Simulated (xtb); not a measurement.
# One shape, several levels: BSiH5O2 (SMILES OB(O)[SiH3])

Wanted: a comparison of 6 runs (GFN1-xTB) of BSiH5O2. 

The calculation is run with xtb 6.7.1 later snapshot.

### 1 Starting point

BSiH5O2 has 9 atoms, charge 0, and is taken as a singlet. As SMILES, `OB(O)[SiH3]`. The shape is that of a GFN2-xTB optimisation. This is one conformer, not always the lowest.

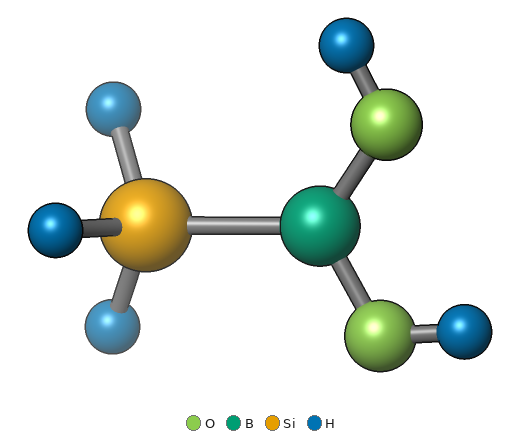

The structure, seen from a chosen angle (oxygen green, boron teal, silicon amber, hydrogen blue).

### 2 A single-point energy at GFN1-xTB (GBSA acetone) (run 1)

Contents of start.xyz:

```xyz
9

O      0.20375000     1.38719000    -1.13935000
B      0.49232000     0.46687000    -0.17080000
O      1.71467000     0.56651000     0.39185000
Si    -0.71584000    -0.95680000     0.47277000
H     -0.65318000     1.34157000    -1.55784000
H      2.26088000     1.28038000     0.05432000
H     -1.60327000    -1.46300000    -0.59393000
H     -0.04821000    -2.13357000     1.03339000
H     -1.65113000    -0.48915000     1.50959000
```

Launch:

```sh
$ xtb start.xyz --gfn1 --scc --gbsa acetone > out.txt 2> xtb.err
```

The program printed:

```text
* xtb version 6.7.1
[...]
      * Solvation model:               GBSA
        Solvent                        acetone
[...]
        Solvent mass                       5.8080E+01 g/mol
[...]
          :  # basis functions                  32          :
[...]
          :  # electrons                        24          :
[...]
          :  Hamiltonian                  GFN1-xTB          :
[...]
          :  net charge                          0          :
          :  unpaired electrons                  0          :
[...]
         ::                     SUMMARY                     ::
         :::::::::::::::::::::::::::::::::::::::::::::::::::::
         :: total energy             -15.456301948978 Eh    ::
         :: w/o Gsasa/hb/shift       -15.453455293302 Eh    ::
         :: gradient norm              0.029206036283 Eh/a0 ::
         :: HOMO-LUMO gap              4.622539192670 eV    ::
         ::.................................................::
         :: SCC energy               -15.570927419375 Eh    ::
         :: -> electrostatic           0.089751290042 Eh    ::
         :: -> Gsolv                  -0.012879043968 Eh    ::
         ::    -> Gelec               -0.010032388292 Eh    ::
         ::    -> Gsasa                0.000465521981 Eh    ::
         ::    -> Ghb                 -0.005493079932 Eh    ::
         ::    -> Gshift               0.002180902275 Eh    ::
         :: repulsion energy           0.116910283182 Eh    ::
         :: dispersion energy         -0.002284812785 Eh    ::
         :: halogen bond corr.         0.000000000000 Eh    ::
[...]
          | TOTAL ENERGY              -15.456301948978 Eh   |
          | GRADIENT NORM               0.029206036283 Eh/α |
          | HOMO-LUMO GAP               4.622539192670 eV   |
           -------------------------------------------------
[...]
```

Standard error:

```text
normal termination of xtb
```

It took 0.022 s on 1 thread of Arm Neoverse V1, shared host.

### 3 The energy at GFN1-xTB (GBSA chcl3) (run 2)

Contents of .CHRG:

```
0
```

Contents of .UHF:

```
0
```

Contents of input.xyz:

```xyz
9

O      0.20375     1.38719    -1.13935
B      0.49232     0.46687    -0.17080
O      1.71467     0.56651     0.39185
Si    -0.71584    -0.95680     0.47277
H     -0.65318     1.34157    -1.55784
H      2.26088     1.28038     0.05432
H     -1.60327    -1.46300    -0.59393
H     -0.04821    -2.13357     1.03339
H     -1.65113    -0.48915     1.50959
```

Launch:

```sh
$ xtb input.xyz --gbsa chcl3 --gfn 1 --scc > xtb.out 2> xtb.err
```

The program printed:

```text
* xtb version 6.7.1
[...]
      * Solvation model:               GBSA
        Solvent                        chcl3
[...]
        Solvent mass                       1.1938E+02 g/mol
[...]
          :  # basis functions                  32          :
[...]
          :  # electrons                        24          :
[...]
          :  Hamiltonian                  GFN1-xTB          :
[...]
          :  net charge                          0          :
          :  unpaired electrons                  0          :
[...]
         ::                     SUMMARY                     ::
         :::::::::::::::::::::::::::::::::::::::::::::::::::::
         :: total energy             -15.453216217760 Eh    ::
         :: w/o Gsasa/hb/shift       -15.452393101077 Eh    ::
         :: gradient norm              0.032348477050 Eh/a0 ::
         :: HOMO-LUMO gap              4.624248482066 eV    ::
         ::.................................................::
         :: SCC energy               -15.567841688156 Eh    ::
         :: -> electrostatic           0.086966718302 Eh    ::
         :: -> Gsolv                  -0.009162858586 Eh    ::
         ::    -> Gelec               -0.008339741904 Eh    ::
         ::    -> Gsasa               -0.004368993312 Eh    ::
         ::    -> Ghb                  0.000000000000 Eh    ::
         ::    -> Gshift               0.003545876630 Eh    ::
         :: repulsion energy           0.116910283182 Eh    ::
         :: dispersion energy         -0.002284812785 Eh    ::
         :: halogen bond corr.         0.000000000000 Eh    ::
[...]
          | TOTAL ENERGY              -15.453216217760 Eh   |
          | GRADIENT NORM               0.032348477050 Eh/α |
          | HOMO-LUMO GAP               4.624248482066 eV   |
           -------------------------------------------------
[...]
```

Standard error:

```text
normal termination of xtb
```

Run time: 0.022 s. Hardware: 1 thread of Arm Neoverse V1, shared host.

Run 3 isn't shown in full; the table further down has it.

### 4 A single-point energy at GFN1-xTB (GBSA ether) (run 4)

Contents of geom.xyz:

```xyz
9
start
O      0.203750     1.387190    -1.139350
B      0.492320     0.466870    -0.170800
O      1.714670     0.566510     0.391850
Si    -0.715840    -0.956800     0.472770
H     -0.653180     1.341570    -1.557840
H      2.260880     1.280380     0.054320
H     -1.603270    -1.463000    -0.593930
H     -0.048210    -2.133570     1.033390
H     -1.651130    -0.489150     1.509590
```

Launch:

```sh
$ xtb geom.xyz --gfn 1 --gbsa ether > run.log
```

The program printed:

```text
* xtb version 6.7.1
[...]
      * Solvation model:               GBSA
        Solvent                        ether
[...]
        Solvent mass                       7.4120E+01 g/mol
[...]
          :  # basis functions                  32          :
[...]
          :  # electrons                        24          :
[...]
          :  Hamiltonian                  GFN1-xTB          :
[...]
          :  net charge                          0          :
          :  unpaired electrons                  0          :
[...]
         ::                     SUMMARY                     ::
         :::::::::::::::::::::::::::::::::::::::::::::::::::::
         :: total energy             -15.455782034342 Eh    ::
         :: w/o Gsasa/hb/shift       -15.450994096337 Eh    ::
         :: gradient norm              0.029045008660 Eh/a0 ::
         :: HOMO-LUMO gap              4.625961516489 eV    ::
         ::.................................................::
         :: SCC energy               -15.570407504739 Eh    ::
         :: -> electrostatic           0.088538756594 Eh    ::
         :: -> Gsolv                  -0.012087227932 Eh    ::
         ::    -> Gelec               -0.007299289926 Eh    ::
         ::    -> Gsasa               -0.002484495180 Eh    ::
         ::    -> Ghb                 -0.005764988633 Eh    ::
         ::    -> Gshift               0.003461545808 Eh    ::
         :: repulsion energy           0.116910283182 Eh    ::
         :: dispersion energy         -0.002284812785 Eh    ::
         :: halogen bond corr.         0.000000000000 Eh    ::
[...]
          | TOTAL ENERGY              -15.455782034342 Eh   |
          | GRADIENT NORM               0.029045008660 Eh/α |
          | HOMO-LUMO GAP               4.625961516489 eV   |
           -------------------------------------------------
[...]
```

Standard error:

```text
normal termination of xtb
```

Run time: 0.022 s. Hardware: 1 thread of Arm Neoverse V1, shared host.

Run 5 isn't shown in full; the table further down has it.

### 5 The energy at GFN1-xTB (GBSA toluene) (run 6)

Contents of struc.xyz:

```xyz
9

O      0.203750     1.387190    -1.139350
B      0.492320     0.466870    -0.170800
O      1.714670     0.566510     0.391850
Si    -0.715840    -0.956800     0.472770
H     -0.653180     1.341570    -1.557840
H      2.260880     1.280380     0.054320
H     -1.603270    -1.463000    -0.593930
H     -0.048210    -2.133570     1.033390
H     -1.651130    -0.489150     1.509590
```

Launch:

```sh
$ xtb struc.xyz --scc --gfn 1 --gbsa toluene | tee run.log
```

The program printed:

```text
* xtb version 6.7.1
[...]
      * Solvation model:               GBSA
        Solvent                        toluene
[...]
        Solvent mass                       9.2140E+01 g/mol
[...]
          :  # basis functions                  32          :
[...]
          :  # electrons                        24          :
[...]
          :  Hamiltonian                  GFN1-xTB          :
[...]
          :  net charge                          0          :
          :  unpaired electrons                  0          :
[...]
         ::                     SUMMARY                     ::
         :::::::::::::::::::::::::::::::::::::::::::::::::::::
         :: total energy             -15.450981809059 Eh    ::
         :: w/o Gsasa/hb/shift       -15.450088430816 Eh    ::
         :: gradient norm              0.031374829043 Eh/a0 ::
         :: HOMO-LUMO gap              4.627518239219 eV    ::
         ::.................................................::
         :: SCC energy               -15.565607279455 Eh    ::
         :: -> electrostatic           0.085714486415 Eh    ::
         :: -> Gsolv                  -0.006774186089 Eh    ::
         ::    -> Gelec               -0.005880807846 Eh    ::
         ::    -> Gsasa               -0.005122151239 Eh    ::
         ::    -> Ghb                  0.000000000000 Eh    ::
         ::    -> Gshift               0.004228772997 Eh    ::
         :: repulsion energy           0.116910283182 Eh    ::
         :: dispersion energy         -0.002284812785 Eh    ::
         :: halogen bond corr.         0.000000000000 Eh    ::
[...]
          | TOTAL ENERGY              -15.450981809059 Eh   |
          | GRADIENT NORM               0.031374829043 Eh/α |
          | HOMO-LUMO GAP               4.627518239219 eV   |
           -------------------------------------------------
[...]
```

Standard error:

```text
normal termination of xtb
```

It took 0.022 s on 1 thread of Arm Neoverse V1, shared host.

### 6 The series

| run | level | energy (Eh) | dipole moment (D) | HOMO energy (eV) | LUMO energy (eV) | wall time |
| --- | --- | --- | --- | --- | --- | --- |
| 1 | GFN1-xTB (GBSA acetone) | -15.456302 | 2.88 | -11.63 | -7.01 | 0.022 s |
| 2 | GFN1-xTB (GBSA chcl3) | -15.453216 | 2.75 | -11.74 | -7.12 | 0.022 s |
| 3 | GFN1-xTB (GBSA dmso) | -15.455252 | 2.88 | -11.63 | -7.01 | 0.022 s |
| 4 | GFN1-xTB (GBSA ether) | -15.455782 | 2.85 | -11.59 | -6.96 | 0.022 s |
| 5 | GFN1-xTB (GBSA thf) | -15.457572 | 2.88 | -11.57 | -6.95 | 0.022 s |
| 6 | GFN1-xTB (GBSA toluene) | -15.450982 | 2.74 | -11.71 | -7.09 | 0.022 s |

### 7 Summary of results

```
                         quantity         value
              run 6: total energy  -15.45098 Eh
             run 6: dipole moment        2.74 D
               run 6: HOMO energy     -11.71 eV
               run 6: LUMO energy      -7.09 eV
             run 6: HOMO–LUMO gap       4.63 eV
         run 6: dispersion energy  -6.00 kJ/mol
run 6: solvent term in the energy  -17.8 kJ/mol
```

**Reading.** Over the runs the total energy spans 0.179 eV. All runs together took 0.13 s, the longest 0.022 s.
